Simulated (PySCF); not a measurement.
# C₅H₉ClSi: what the fields show

```yaml
atoms:
  - { symbol: C, position_ang: [2.1902, -0.3195, 0.7140] }
  - { symbol: C, position_ang: [0.8235, -0.9754, 0.8954] }
  - { symbol: C, position_ang: [-0.2203, -0.2628, 0.1079] }
  - { symbol: C, position_ang: [-1.0621, -0.7427, -0.8176] }
  - { symbol: C, position_ang: [-1.8292, 0.4467, -1.3044] }
  - { symbol: Cl, position_ang: [-3.5919, 0.3002, -0.9954] }
  - { symbol: Si, position_ang: [-0.8253, 1.5289, -0.0407] }
  - { symbol: H, position_ang: [2.4917, -0.3567, -0.3303] }
  - { symbol: H, position_ang: [2.1484, 0.7228, 1.0233] }
  - { symbol: H, position_ang: [2.9418, -0.8320, 1.3097] }
  - { symbol: H, position_ang: [0.8673, -2.0239, 0.5893] }
  - { symbol: H, position_ang: [0.5512, -0.9427, 1.9543] }
  - { symbol: H, position_ang: [-1.2009, -1.7566, -1.1604] }
  - { symbol: H, position_ang: [-1.7419, 0.6329, -2.3740] }
  - { symbol: H, position_ang: [0.0643, 2.5205, -0.6413] }
  - { symbol: H, position_ang: [-1.6143, 2.0693, 1.0589] }
```

Geometry: GFN2-xTB.

Theory: PySCF, PBE0/pcSseg-1, SCF density, gas phase, non-relativistic.

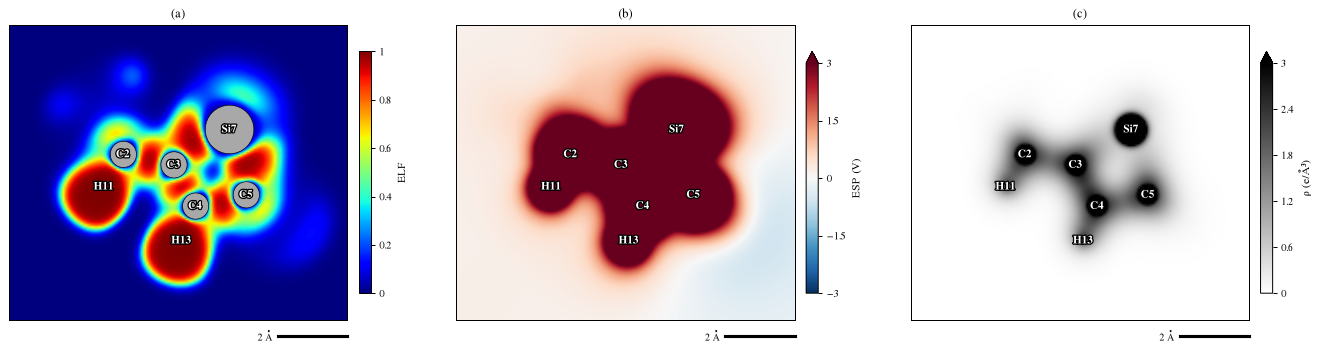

Figure 1. (a) electron localisation function; (b) electrostatic potential; (c) total electron density on the plane of atoms C4, C3 and Si7. Grey discs cover the atomic cores in the ELF map.

Question: What do the fields say about this system?

Answer:
- The section cuts through C, Si and H sites.
- C–C (1.34 Å): ρ at the midpoint is about 2.3 e/Å³; the ELF peaks at about 0.90 between the atoms; a short, multiple covalent bond.
- C–Si (1.90 Å): ρ is about 0.88 e/Å³ halfway; the ELF peaks at about 0.95 between the atoms (a shared electron pair).
- C–H (1.08 Å): ρ at the midpoint is about 2 e/Å³; the ELF climbs to about 1 towards the hydrogen, as it does in any bond to H; an ordinary covalent bond to hydrogen.
- C–C (1.49 Å): ρ at the midpoint is about 1.7 e/Å³; the ELF peaks at about 0.95 between the atoms; a covalent bond.
- C–Si (1.94 Å): ρ at the midpoint is about 0.85 e/Å³; the ELF peaks at about 0.95 between the atoms, as expected for a shared electron pair.
- In this plane, outside the dense part of the molecule, the potential is most negative (−0.6 V) near Cl6, which lies off the plane.

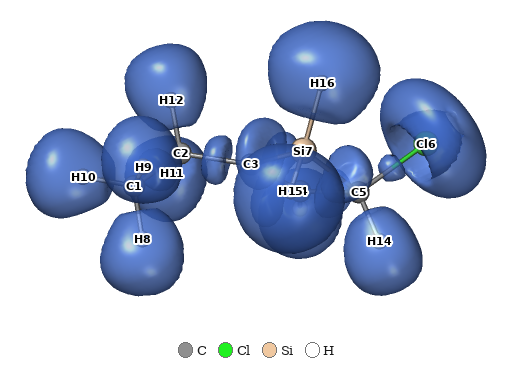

Figure 2. Isosurface of the ELF at 0.8 (blue), seen from one side. Only the valence region is drawn (cores and ρ < 0.01 e/Å³ removed).

Question: Describe the localisation domains.

Answer: The ELF exceeds this value in four regions between bonded C–C atoms (shared pairs), one region between bonded C–Cl atoms (shared pairs), two regions between bonded C–Si atoms (shared pairs), nine regions around hydrogen nuclei and one ring or bowl of non-bonding electrons around Cl. Profiles from the grid: C–Cl (1.80 Å): the ELF peaks at about 0.85 between the atoms; localised, covalent bonding.

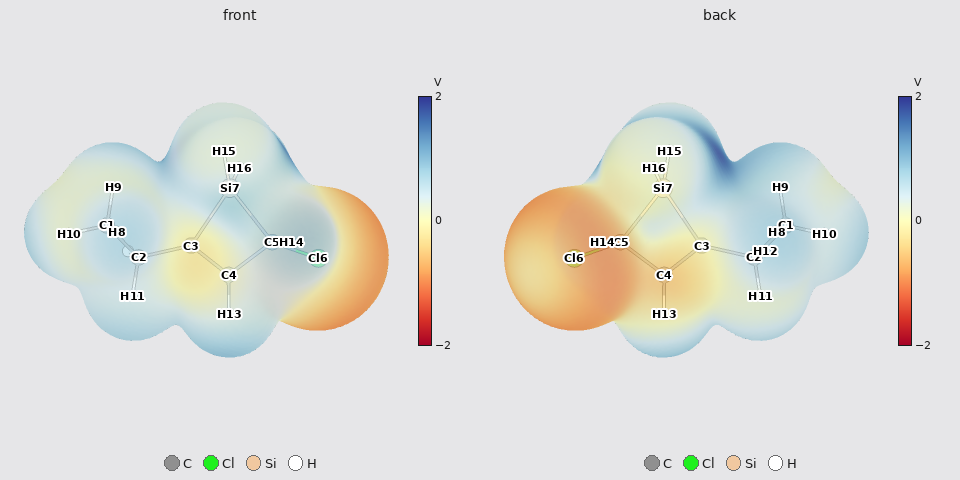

Figure 3. The molecular electrostatic potential painted on the density surface at 0.002 e/bohr³, seen from the front and from behind; red is negative and blue positive.

Question: Where is the surface potential most negative and most positive?

Answer: The most negative region (about −0.9 V) lies over Cl6, the most positive (about +1.7 V) over Si7.

The PBE0/pcSseg-1 NMR shielding run behind this (16 atoms in its input) took 55 s of wall time on one thread of Arm Neoverse N1, with a peak memory of 0.96 GiB. The host was shared, so the time is rough.
